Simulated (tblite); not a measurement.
**C₅H₁₀F₂OSi: geometry relaxation (part 2 of 4)**

C₅H₁₀F₂OSi; GFN2-xTB geometry optimisation, gas phase (tblite 0.8.0). It belongs to a series of runs on one base structure; here: H on C replaced by CH2F.

Geometry of the input (Å):
```
O  3.3548  -0.0594  0.0843
Si 2.0741  -1.0679  -0.4458
C  0.4195  -0.2151  -0.1686
C  0.4289  1.0846  -0.4404
C  -0.6644  2.0310  -0.3239
F  -0.3572  3.0633  0.5691
C  -0.6666  -1.0645  0.2281
C  -2.0785  -0.7458  0.2462
F  -2.6744  -0.4740  -0.9821
H  2.9205  0.6766  0.6080
H  2.2325  -1.4116  -1.8378
H  2.0276  -2.2448  0.4572
H  1.4028  1.5000  -0.7643
H  -0.6312  2.5939  -1.3237
H  -1.6825  1.7267  -0.2513
H  -0.4477  -1.6155  1.2320
H  -0.5901  -1.9635  -0.4810
H  -2.4619  -0.0861  1.0688
H  -2.6160  -1.7187  0.5330
```

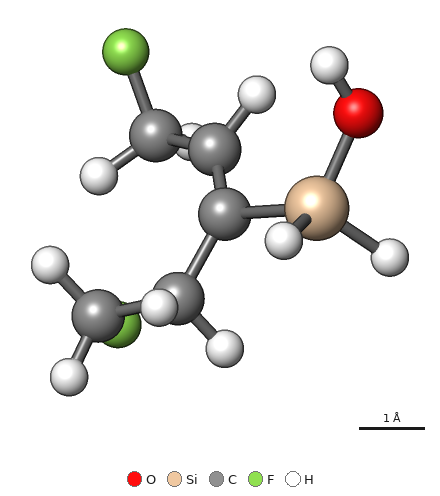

**Figure 1.** The geometry at step 67 of the log (ball-and-stick view, seen at a tilt).

Trajectory as extended XYZ, continued
```
19
Properties=species:S:1:pos:R:3:forces:R:3 step=38 energy=-845.73040
O     3.2986   -0.0126   -0.0896   -0.0090   0.0780   0.1670
Si    2.1112   -1.0797   -0.3810   -0.0220  -0.0020   0.0100
C     0.4067   -0.2473   -0.1859    0.0580   0.0080  -0.0230
C     0.3548    1.0606   -0.4251   -0.0090   0.0160   0.0230
C    -0.7625    2.0586   -0.3973    0.0390   0.0030   0.0230
F    -0.4671    3.0364    0.5418    0.0110   0.0100   0.0020
C    -0.6897   -1.2145    0.1739    0.0740   0.0150  -0.0290
C    -2.1313   -0.7408    0.2652    0.0200  -0.0530  -0.0160
F    -2.5887   -0.2986   -0.9550   -0.0200   0.0200   0.0100
H     3.2993    0.5368    0.6964    0.0210  -0.1190  -0.1910
H     2.3747   -1.4799   -1.7563   -0.0040   0.0250   0.0200
H     2.1700   -2.2074    0.5532    0.0080   0.0020   0.0320
H     1.2990    1.5430   -0.6627   -0.0770   0.0310  -0.0030
H    -0.8304    2.5835   -1.3598   -0.0040  -0.0750   0.0220
H    -1.7370    1.6634   -0.1221    0.0280   0.0720  -0.0520
H    -0.4360   -1.6544    1.1437   -0.0170   0.0210  -0.0180
H    -0.6450   -2.0285   -0.5568   -0.0260   0.0190  -0.0100
H    -2.2609    0.0732    0.9857   -0.0200  -0.0670  -0.0150
H    -2.7755   -1.5825    0.5393   -0.0520  -0.0030   0.0460
19
Properties=species:S:1:pos:R:3:forces:R:3 step=43 energy=-845.73539
O     3.2960   -0.0059   -0.1009    0.0350   0.0190   0.0510
Si    2.1087   -1.0766   -0.3755    0.0310  -0.0100   0.0220
C     0.4077   -0.2420   -0.1895   -0.0230  -0.0170  -0.0050
C     0.3523    1.0670   -0.4174    0.0220  -0.0080   0.0140
C    -0.7602    2.0651   -0.3955   -0.0300  -0.0100  -0.0060
F    -0.4582    3.0523    0.5302   -0.0140   0.0140  -0.0260
C    -0.6889   -1.2129    0.1582   -0.0440  -0.0070   0.0050
C    -2.1344   -0.7511    0.2634   -0.0270   0.0060   0.0120
F    -2.6101   -0.2928   -0.9440    0.0010  -0.0180   0.0070
H     3.3373    0.5106    0.7027   -0.0010  -0.0420  -0.1000
H     2.3628   -1.4984   -1.7461    0.0040   0.0320   0.0180
H     2.1885   -2.1878    0.5774   -0.0240  -0.0020   0.0230
H     1.2904    1.5590   -0.6486    0.0360   0.0140  -0.0040
H    -0.8328    2.5679   -1.3672    0.0320   0.0220  -0.0190
H    -1.7371    1.6793   -0.1249   -0.0510   0.0100   0.0530
H    -0.4388   -1.6580    1.1259    0.0210  -0.0120  -0.0110
H    -0.6498   -2.0218   -0.5777    0.0160   0.0160  -0.0200
H    -2.2683    0.0510    0.9946    0.0190   0.0060   0.0100
H    -2.7750   -1.5957    0.5424   -0.0020  -0.0130  -0.0230
19
Properties=species:S:1:pos:R:3:forces:R:3 step=48 energy=-845.73844
O     3.3042    0.0003   -0.1234    0.0060  -0.0680  -0.0400
Si    2.1115   -1.0731   -0.3621   -0.0130  -0.0060   0.0050
C     0.4060   -0.2406   -0.1911   -0.0130   0.0230   0.0380
C     0.3504    1.0707   -0.4065   -0.0320   0.0030  -0.0080
C    -0.7695    2.0639   -0.3957    0.0090   0.0250   0.0030
F    -0.4625    3.0703    0.5076   -0.0020   0.0190  -0.0060
C    -0.6946   -1.2144    0.1430    0.0020  -0.0020   0.0000
C    -2.1410   -0.7546    0.2648    0.0280  -0.0040  -0.0050
F    -2.6257   -0.2854   -0.9346    0.0010   0.0000   0.0160
H     3.3890    0.4747    0.6983    0.0230   0.0710   0.0300
H     2.3587   -1.5082   -1.7283    0.0050  -0.0010  -0.0030
H     2.1989   -2.1638    0.6156   -0.0280   0.0120  -0.0020
H     1.2869    1.5722   -0.6325   -0.0090  -0.0350   0.0270
H    -0.8366    2.5517   -1.3768   -0.0300  -0.0180   0.0050
H    -1.7491    1.6908   -0.1070    0.0430  -0.0020  -0.0150
H    -0.4373   -1.6751    1.1014   -0.0020  -0.0260  -0.0140
H    -0.6552   -2.0083   -0.6089   -0.0090   0.0040  -0.0100
H    -2.2632    0.0409    1.0060   -0.0070  -0.0130  -0.0110
H    -2.7808   -1.6029    0.5378    0.0280   0.0160  -0.0080
19
Properties=species:S:1:pos:R:3:forces:R:3 step=53 energy=-845.74263
O     3.3250   -0.0195   -0.1400    0.0040   0.0350   0.0590
Si    2.1065   -1.0697   -0.3436   -0.0050   0.0230  -0.0050
C     0.4010   -0.2323   -0.1756    0.0180  -0.0250  -0.0450
C     0.3419    1.0781   -0.3923    0.0460   0.0110   0.0500
C    -0.7736    2.0753   -0.3965    0.0010  -0.0210  -0.0060
F    -0.4649    3.1068    0.4765    0.0280  -0.0030  -0.0230
C    -0.6974   -1.2169    0.1259    0.0160  -0.0050   0.0050
C    -2.1416   -0.7630    0.2666   -0.0260  -0.0010  -0.0020
F    -2.6458   -0.2816   -0.9191    0.0300   0.0390  -0.0310
H     3.4473    0.4643    0.6739   -0.0030   0.0110  -0.0530
H     2.3509   -1.5137   -1.7079   -0.0230  -0.0310   0.0090
H     2.1871   -2.1366    0.6587   -0.0250  -0.0200  -0.0070
H     1.2852    1.5708   -0.6015    0.0150   0.0490   0.0100
H    -0.8489    2.5321   -1.3911   -0.0320   0.0090  -0.0070
H    -1.7484    1.7076   -0.0902   -0.0220  -0.0280   0.0000
H    -0.4343   -1.7078    1.0670   -0.0250  -0.0410   0.0010
H    -0.6620   -1.9868   -0.6516    0.0080   0.0210  -0.0040
H    -2.2647    0.0203    1.0193    0.0100   0.0140   0.0100
H    -2.7730   -1.6182    0.5291   -0.0150  -0.0360   0.0400
19
Properties=species:S:1:pos:R:3:forces:R:3 step=58 energy=-845.74656
O     3.3434   -0.0294   -0.1547   -0.0130   0.0120   0.0010
Si    2.1056   -1.0624   -0.3250    0.0230  -0.0240   0.0100
C     0.4014   -0.2264   -0.1682   -0.0090  -0.0060   0.0510
C     0.3434    1.0872   -0.3672   -0.0040  -0.0130  -0.0510
C    -0.7794    2.0761   -0.3966   -0.0040  -0.0010   0.0040
F    -0.4631    3.1378    0.4352   -0.0090   0.0060   0.0070
C    -0.6989   -1.2194    0.1087   -0.0240   0.0080  -0.0180
C    -2.1444   -0.7686    0.2685    0.0300   0.0080   0.0090
F    -2.6512   -0.2656   -0.9086    0.0030  -0.0270   0.0400
H     3.5095    0.4594    0.6470   -0.0290   0.0200  -0.0040
H     2.3362   -1.5332   -1.6834   -0.0180  -0.0330   0.0210
H     2.1676   -2.1102    0.7004    0.0100  -0.0120  -0.0210
H     1.2861    1.5869   -0.5657   -0.0020   0.0230   0.0300
H    -0.8744    2.5045   -1.4029    0.0060  -0.0360  -0.0170
H    -1.7501    1.7116   -0.0711    0.0090  -0.0060   0.0370
H    -0.4415   -1.7558    1.0278    0.0170   0.0350  -0.0320
H    -0.6687   -1.9571   -0.6993    0.0000   0.0040  -0.0170
H    -2.2609    0.0056    1.0333    0.0090  -0.0180  -0.0110
H    -2.7704   -1.6319    0.5294    0.0050   0.0600  -0.0370
19
Properties=species:S:1:pos:R:3:forces:R:3 step=63 energy=-845.75083
O     3.3538   -0.0279   -0.1753   -0.0160  -0.0300  -0.0310
Si    2.1081   -1.0577   -0.2975   -0.0190  -0.0020   0.0100
C     0.4050   -0.2185   -0.1498    0.0160   0.0380  -0.0530
C     0.3438    1.0951   -0.3511   -0.0200   0.0200   0.0780
C    -0.7883    2.0733   -0.3979   -0.0030  -0.0070   0.0070
F    -0.4655    3.1723    0.3821   -0.0020  -0.0200  -0.0290
C    -0.7003   -1.2192    0.0786    0.0300   0.0030   0.0000
C    -2.1396   -0.7706    0.2715   -0.0250   0.0180  -0.0320
F    -2.6611   -0.2486   -0.8884   -0.0330   0.0650  -0.0510
H     3.5735    0.4533    0.6173   -0.0550   0.0210   0.0200
H     2.3091   -1.5790   -1.6418    0.0060  -0.0130   0.0030
H     2.1597   -2.0860    0.7455    0.0490  -0.0180   0.0230
H     1.2839    1.6158   -0.5074   -0.0010  -0.0510  -0.0080
H    -0.9069    2.4551   -1.4214   -0.0210  -0.0360   0.0280
H    -1.7460    1.7130   -0.0296    0.0160   0.0170  -0.0050
H    -0.4410   -1.8002    0.9672    0.0370  -0.0060   0.0180
H    -0.6780   -1.9170   -0.7646   -0.0020   0.0200  -0.0150
H    -2.2476   -0.0136    1.0523    0.0280   0.0300   0.0190
H    -2.7721   -1.6302    0.5182    0.0160  -0.0480   0.0190
19
Properties=species:S:1:pos:R:3:forces:R:3 step=67 energy=-845.75622
O     3.3588   -0.0311   -0.1960   -0.0090  -0.0300  -0.0080
Si    2.1071   -1.0577   -0.2688    0.0120  -0.0460   0.0000
C     0.4102   -0.2105   -0.1411   -0.0120   0.0140   0.0210
C     0.3438    1.1054   -0.3151    0.0140   0.0030  -0.0420
C    -0.7969    2.0684   -0.3961    0.0030  -0.0030   0.0530
F    -0.4682    3.2038    0.3241   -0.0100   0.0420  -0.0640
C    -0.6977   -1.2142    0.0474   -0.0320   0.0040  -0.0330
C    -2.1364   -0.7670    0.2661    0.0040  -0.0120   0.0320
F    -2.6806   -0.2183   -0.8737    0.0490   0.0180   0.0550
H     3.6081    0.4551    0.5852   -0.0640   0.0100   0.0030
H     2.2793   -1.6313   -1.5960    0.0260   0.0030  -0.0140
H     2.1671   -2.0694    0.7929    0.0460   0.0350   0.0200
H     1.2811    1.6333   -0.4500    0.0460  -0.0100  -0.0020
H    -0.9422    2.3908   -1.4381   -0.0090  -0.0220   0.0970
H    -1.7394    1.7188    0.0165   -0.0330   0.0100  -0.0240
H    -0.4273   -1.8379    0.9054   -0.0520   0.0150  -0.0400
H    -0.6866   -1.8643   -0.8318    0.0090  -0.0430  -0.0200
H    -2.2264   -0.0316    1.0706   -0.0050   0.0350  -0.0270
H    -2.7636   -1.6332    0.5063    0.0170  -0.0230  -0.0080
19
Properties=species:S:1:pos:R:3:forces:R:3 step=72 energy=-845.76910
O     3.3730   -0.0647   -0.2325    0.0180   0.0070   0.0260
Si    2.1078   -1.0754   -0.2098   -0.0060   0.0090  -0.0440
C     0.4249   -0.1976   -0.1156    0.0080  -0.0370  -0.0320
C     0.3520    1.1230   -0.2431    0.0050  -0.0190  -0.0010
C    -0.8141    2.0516   -0.3707    0.0140   0.0330  -0.0280
F    -0.4825    3.2797    0.1698   -0.0090  -0.0320  -0.0170
C    -0.6943   -1.2013   -0.0321    0.0120  -0.0370   0.0210
C    -2.1188   -0.7582    0.2630    0.0020   0.0090  -0.0330
F    -2.6963   -0.1442   -0.8250   -0.0080  -0.0210  -0.0190
H     3.6276    0.4916    0.4995   -0.0650  -0.0190  -0.0200
H     2.2298   -1.7374   -1.5019    0.0490   0.0130  -0.0170
H     2.1889   -2.0336    0.8987    0.0190   0.0600   0.0410
H     1.2873    1.6652   -0.3267   -0.0100   0.0290   0.0220
H    -1.0235    2.2291   -1.4332   -0.0170   0.0240  -0.0350
H    -1.7365    1.7409    0.1182    0.0940   0.0440   0.0620
H    -0.4203   -1.9123    0.7518   -0.0630  -0.0510  -0.0180
H    -0.7020   -1.7571   -0.9760   -0.0190   0.0120   0.0320
H    -2.1745   -0.0532    1.0970   -0.0010  -0.0590   0.0460
H    -2.7383   -1.6368    0.4764   -0.0250   0.0350   0.0140
19
Properties=species:S:1:pos:R:3:forces:R:3 step=77 energy=-845.78320
O     3.3886   -0.0989   -0.2676    0.0230   0.0720   0.0640
Si    2.1129   -1.0911   -0.1666   -0.0460   0.0510   0.0010
C     0.4375   -0.1928   -0.1024   -0.0170  -0.0570   0.0210
C     0.3603    1.1339   -0.1868    0.0050  -0.0390  -0.0290
C    -0.8206    2.0409   -0.3602   -0.0020   0.0180  -0.0040
F    -0.4954    3.3292    0.0121    0.1310  -0.0360  -0.0120
C    -0.6926   -1.1953   -0.1017   -0.0400   0.0790  -0.0270
C    -2.1031   -0.7533    0.2576   -0.0470  -0.0040   0.0110
F    -2.7113   -0.0856   -0.7810    0.0170   0.0140   0.0270
H     3.6209    0.5175    0.4233   -0.0280  -0.0270  -0.0550
H     2.2071   -1.8275   -1.4212    0.0460   0.0080   0.0130
H     2.2171   -1.9645    1.0090   -0.0170   0.0360   0.0020
H     1.2870    1.6987   -0.2039   -0.0230  -0.0540  -0.0050
H    -1.1001    2.0925   -1.4217   -0.0340  -0.0330   0.0400
H    -1.6971    1.7844    0.2329   -0.0030  -0.0240   0.0110
H    -0.4407   -1.9969    0.5961    0.0780   0.0240   0.0240
H    -0.7252   -1.6521   -1.0945   -0.0220   0.0110  -0.0470
H    -2.1269   -0.0986    1.1344    0.0100  -0.0060  -0.0340
H    -2.7281   -1.6313    0.4500   -0.0310  -0.0320  -0.0010
19
Properties=species:S:1:pos:R:3:forces:R:3 step=82 energy=-845.79955
O     3.4034   -0.1282   -0.2741   -0.1510   0.0160  -0.0220
Si    2.1140   -1.1011   -0.1264    0.1090  -0.0730   0.0610
C     0.4411   -0.2053   -0.0954   -0.0250   0.0500  -0.1180
C     0.3685    1.1232   -0.1479   -0.0340  -0.0040   0.0220
C    -0.8154    2.0227   -0.3437   -0.0170   0.0180   0.0770
F    -0.4327    3.3408   -0.1752   -0.0290  -0.2090  -0.0480
C    -0.7041   -1.1849   -0.1875    0.0360  -0.1350  -0.0080
C    -2.0976   -0.7543    0.2507    0.0730   0.0120   0.0060
F    -2.7199   -0.0105   -0.7240   -0.0740  -0.0190   0.0310
H     3.5199    0.5995    0.3274    0.1080   0.1190   0.0340
H     2.2230   -1.9194   -1.3293   -0.0030   0.0310   0.0350
H     2.2488   -1.8846    1.1086   -0.0810  -0.0090  -0.0090
H     1.2844    1.6973   -0.0708    0.0270  -0.0500  -0.0750
H    -1.2131    1.9320   -1.3648    0.0340   0.0450   0.1050
H    -1.6255    1.8473    0.3726    0.0790   0.1060  -0.0490
H    -0.4367   -2.0496    0.4301   -0.0400   0.0340  -0.0950
H    -0.7651   -1.5370   -1.2250   -0.0100   0.0260   0.1000
H    -2.0652   -0.1510    1.1618   -0.0390   0.0310   0.0090
H    -2.7378   -1.6277    0.4207    0.0350   0.0100  -0.0540
19
Properties=species:S:1:pos:R:3:forces:R:3 step=87 energy=-845.81715
O     3.3953   -0.1167   -0.2758   -0.0060   0.1800   0.0850
Si    2.1199   -1.0992   -0.1050   -0.0260   0.0180  -0.0100
C     0.4385   -0.2168   -0.1150   -0.0080  -0.0880   0.0530
C     0.3633    1.1092   -0.1353    0.0670   0.0430  -0.0580
C    -0.8115    2.0153   -0.3310   -0.0030   0.0290  -0.0660
F    -0.3872    3.3230   -0.2361   -0.0460   0.0090   0.0360
C    -0.7103   -1.1901   -0.2127   -0.0090   0.0180  -0.0420
C    -2.0963   -0.7610    0.2548   -0.0250   0.0170  -0.0470
F    -2.7423   -0.0013   -0.6942    0.0040   0.0050  -0.0090
H     3.5480    0.6301    0.3010    0.0010  -0.0900  -0.0790
H     2.2415   -1.9247   -1.3004    0.0150  -0.0130   0.0470
H     2.2204   -1.8413    1.1539   -0.0180  -0.0570   0.0270
H     1.2855    1.6751   -0.0581   -0.0240  -0.0270  -0.0530
H    -1.2397    1.9035   -1.3377    0.0150  -0.0280   0.1060
H    -1.6046    1.8910    0.4127    0.0540   0.0700  -0.0040
H    -0.4418   -2.0751    0.3694   -0.0190  -0.0040  -0.0290
H    -0.7872   -1.5050   -1.2579   -0.0400  -0.0230   0.0050
H    -2.0665   -0.1675    1.1739    0.0290  -0.0520  -0.0070
H    -2.7347   -1.6394    0.4010    0.0380  -0.0070   0.0450
19
Properties=species:S:1:pos:R:3:forces:R:3 step=91 energy=-845.82995
O     3.3530   -0.0725   -0.2933    0.0340   0.0540   0.1060
Si    2.1231   -1.1032   -0.0671   -0.0410   0.0660   0.0130
C     0.4357   -0.2368   -0.1317   -0.0190   0.0210   0.0230
C     0.3793    1.0918   -0.1381   -0.0510  -0.0450   0.0260
C    -0.7877    2.0112   -0.3192    0.0400  -0.0250   0.0400
F    -0.3317    3.3082   -0.3529    0.0050   0.1050  -0.0260
C    -0.7262   -1.1882   -0.2728   -0.0180  -0.0010   0.0050
C    -2.0983   -0.7730    0.2503   -0.0150  -0.0210   0.0150
F    -2.7692    0.0297   -0.6430    0.0040  -0.0030  -0.0100
H     3.5158    0.6819    0.2703   -0.0270  -0.0960  -0.0690
H     2.2685   -1.9699   -1.2297    0.0290  -0.0250   0.0660
H     2.2196   -1.7801    1.2343    0.0150  -0.0120  -0.0750
H     1.3046    1.6424   -0.0231   -0.0060   0.0160  -0.0660
H    -1.3089    1.8321   -1.2637    0.0000  -0.0010  -0.0630
H    -1.5134    1.9716    0.4979   -0.0050  -0.0270   0.0690
H    -0.4541   -2.1117    0.2433   -0.0400  -0.0100   0.0080
H    -0.8370   -1.4425   -1.3300   -0.0040   0.0200  -0.0570
H    -2.0481   -0.2266    1.1962    0.0780   0.0190  -0.0070
H    -2.7347   -1.6550    0.3800    0.0210  -0.0350   0.0020
19
Properties=species:S:1:pos:R:3:forces:R:3 step=96 energy=-845.83621
O     3.3484   -0.0685   -0.2814    0.0130  -0.0260   0.0040
Si    2.1178   -1.0957   -0.0518    0.0140  -0.0210  -0.0070
C     0.4264   -0.2438   -0.1356    0.0150   0.0180  -0.0210
C     0.3740    1.0847   -0.1319    0.0160   0.0390  -0.0220
C    -0.7838    2.0139   -0.3094   -0.0150   0.0180  -0.0130
F    -0.3205    3.3093   -0.4016   -0.0040  -0.0380   0.0150
C    -0.7353   -1.1912   -0.2994    0.0130  -0.0130  -0.0040
C    -2.0965   -0.7781    0.2480    0.0130   0.0010   0.0040
F    -2.7754    0.0409   -0.6238   -0.0240  -0.0250   0.0090
H     3.4966    0.7083    0.2494   -0.0080   0.0140   0.0250
H     2.2919   -1.9929   -1.1838    0.0040  -0.0230  -0.0110
H     2.2225   -1.7731    1.2438   -0.0090  -0.0100   0.0280
H     1.3027    1.6313   -0.0217   -0.0020   0.0070  -0.0190
H    -1.3319    1.8108   -1.2352   -0.0170   0.0150   0.0130
H    -1.4783    2.0017    0.5376   -0.0140   0.0080  -0.0050
H    -0.4702   -2.1279    0.1963    0.0050  -0.0080  -0.0210
H    -0.8544   -1.4182   -1.3634    0.0140   0.0320  -0.0030
H    -2.0133   -0.2399    1.1966   -0.0050  -0.0090  -0.0010
H    -2.7305   -1.6624    0.3752   -0.0100   0.0210   0.0290
```

The GFN2-xTB geometry optimisation behind this (19 atoms in its input) took 1.6 s of wall time on one thread of Arm Neoverse V1, with a peak memory of 0.18 GiB. The host was shared with other jobs, which can slow a run.
